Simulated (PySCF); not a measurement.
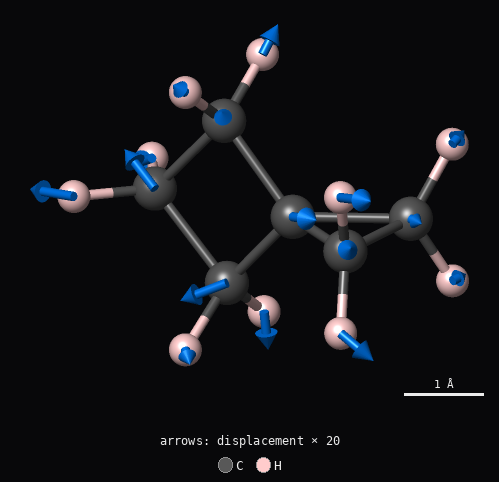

A relaxation of C6H10. The starting structure is drawn; blue arrows show the displacements, 20 times their true length. The two geometries are superimposed by the best rigid fit.

Style: ball-and-stick. Shown at a tilt.

The start comes from GFN2-xTB. Its atoms were then displaced at random by about 0.01 Å.

All numbers below come from PySCF 2.14.0, density-fitted response routines, PBE0-D3(BJ)/def2-SVP geometry optimisation, gas phase. 

**What happened in the run?**

Over 4 geometry steps the energy falls by 0.108 eV. An H atom moves most after the best rigid fit: 0.041 Å. By element the largest moves are H 0.041 Å, C 0.036 Å. Among the contacts that change: C–C 1.475 → 1.528 Å, C–C 1.524 → 1.547 Å, C–C 1.511 → 1.528 Å, C–H 1.084 → 1.101 Å. Bond angles that change, for instance: C–C–H 112.4° → 114.7°, C–C–H 116.8° → 114.5°, C–C–H 112.3° → 114.4°.

Run time: the PBE0-D3(BJ)/def2-SVP geometry optimisation behind this (16 atoms in its input) needed 40 s of wall time on one thread of Intel Xeon Platinum 8259CL, with a peak memory of 0.59 GiB. The host was shared with other jobs, which can slow a run.
